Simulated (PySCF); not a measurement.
System: C₃H₁₄AlNOSi (SMILES C[N+](C)(C)[AlH2-][O][SiH3]).

Input

```
{"job": {"kind": "nmr", "xc": "PBE0", "basis": "pcSseg-1"}, "charge": 0, "multiplicity": 1}
C     -0.964348     1.320106    -0.386911
N     -0.936229    -0.110447    -0.132954
C     -0.834178    -0.386099     1.290277
C     -2.121619    -0.743406    -0.685353
Al     0.665749    -0.952314    -1.124972
O      1.968876    -0.147763    -0.403665
Si     3.231835     0.604217     0.273803
H     -0.938669     1.483563    -1.464716
H     -0.075688     1.777368     0.045559
H     -1.860694     1.788949     0.033931
H      0.060565     0.094236     1.683573
H     -0.730628    -1.462248     1.431226
H     -1.713892    -0.028389     1.837001
H     -2.155148    -0.557662    -1.757638
H     -2.050684    -1.819327    -0.534378
H     -3.038440    -0.367324    -0.219459
H      0.465209    -2.437670    -0.705413
H      0.316918    -0.511268    -2.576532
H      3.174713     2.011939    -0.135306
H      3.063146     0.504970     1.730591
H      4.464288    -0.044488    -0.168041
```

Command:

```sh
OMP_NUM_THREADS=1 python probes_run.py task.json out
```

Geometry: GFN2-xTB.

Theory: PySCF, PBE0/pcSseg-1, SCF density, gas phase, non-relativistic.

> What will maps of the electron density and electron localisation function show?

C–N (1.45 Å): the density is about 1.9 e/Å³ at the midpoint; the ELF peaks at about 0.95 between the atoms: a covalent bond.
Si–O (1.62 Å): the density is about 1.2 e/Å³ at the midpoint; the ELF peaks at about 0.85 between the atoms: a short, strongly polar bond.
Al–O (1.69 Å): the density is about 0.82 e/Å³ at the midpoint; the ELF peaks at about 0.85 in the valence shell of O, 0.6 Å from its nucleus, and is about 0.40 at the midpoint.
Al–N (2.06 Å): the density is about 0.49 e/Å³ at the midpoint; the ELF peaks at about 0.95 in the valence shell of N, 0.7 Å from its nucleus, and is about 0.75 at the midpoint.

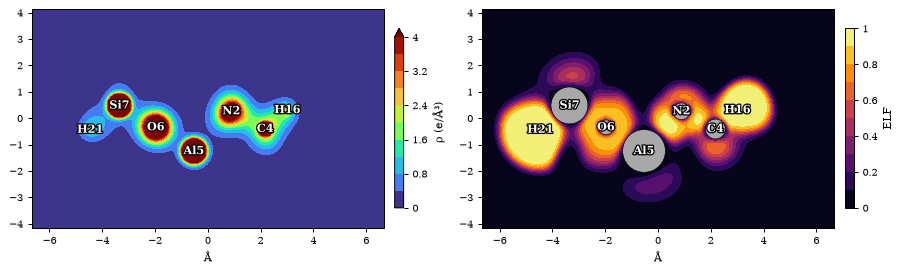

Computed electron density and electron localisation function on the plane of atoms N2, Al5 and O6, in this order. Grey discs cover the atomic cores in the ELF map. 

Run time: the PBE0/pcSseg-1 NMR shielding run behind this (21 atoms in its input) took 85 s of wall time on one thread of Arm Neoverse N1, with a peak memory of 0.93 GiB. The host was shared with other jobs.
